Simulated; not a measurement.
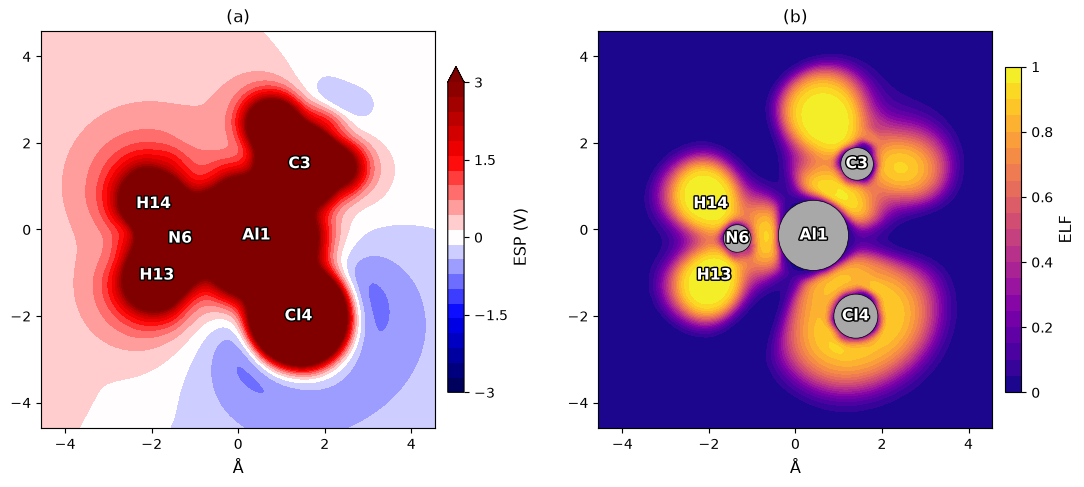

The picture shows: CH$_{5}$AlClN···CH$_{4}$. (a) electrostatic potential; (b) ELF on the plane of atoms Al1, N6 and H14. Grey discs cover the atomic cores in the ELF map.

The product side of a reaction path; geometry: PBE0-D4/def2-TZVP.

The calculation used RKS PBE0-D4/def2-TZVPP.

```yaml
atoms:
  - { symbol: Al, position_ang: [0.5206, -1.0445, -0.3681] }
  - { symbol: C, position_ang: [-0.0516, 1.7091, 1.3030] }
  - { symbol: C, position_ang: [-1.4012, -1.2827, -0.3520] }
  - { symbol: Cl, position_ang: [1.7179, -1.8283, 1.1825] }
  - { symbol: H, position_ang: [0.4916, 1.7092, 0.3554] }
  - { symbol: N, position_ang: [1.4020, -0.2888, -1.6933] }
  - { symbol: H, position_ang: [-1.1232, 1.6558, 1.1148] }
  - { symbol: H, position_ang: [0.1794, 2.6313, 1.8355] }
  - { symbol: H, position_ang: [0.2595, 0.8635, 1.9185] }
  - { symbol: H, position_ang: [-1.6674, -2.2948, -0.6716] }
  - { symbol: H, position_ang: [-1.8079, -1.1457, 0.6528] }
  - { symbol: H, position_ang: [-1.9036, -0.5814, -1.0231] }
  - { symbol: H, position_ang: [2.4047, -0.2076, -1.7368] }
  - { symbol: H, position_ang: [0.9795, 0.1050, -2.5178] }
```

Read the bonding off the picture.

The section cuts through Al, C, Cl, N and H sites.
Al–N (1.76 Å): the ELF peaks at about 0.90 in the valence shell of N, 0.7 Å from its nucleus, and is about 0.65 at the midpoint.
C–Al (1.94 Å): the ELF peaks at about 0.95 in the valence shell of C, 0.7 Å from its nucleus, and is about 0.85 at the midpoint.
Al–Cl (2.11 Å): the ELF peaks at about 0.85 in the valence shell of Cl, 0.9 Å from its nucleus, and is about 0.80 at the midpoint.
N–H (1.01 Å): the ELF climbs to about 1 towards the hydrogen, as it does in any bond to H: an ordinary covalent bond to hydrogen.
The ELF also peaks beside Cl4, away from the bonds: lone-pair regions.
Outside the dense part of the complex the potential is most negative (−0.8 V) near Cl4.

The PBE0-D4/def2-TZVPP run behind this (14 atoms in its input) needed 1.8 s of wall time on 8 threads of Intel Xeon 6975P-C. Launch command: `dft run in.yaml --threads 8 --pin off --events-out ev --progress --plain --max-ram 19148MiB`. The host was shared, so the time is rough. The program was a development build.
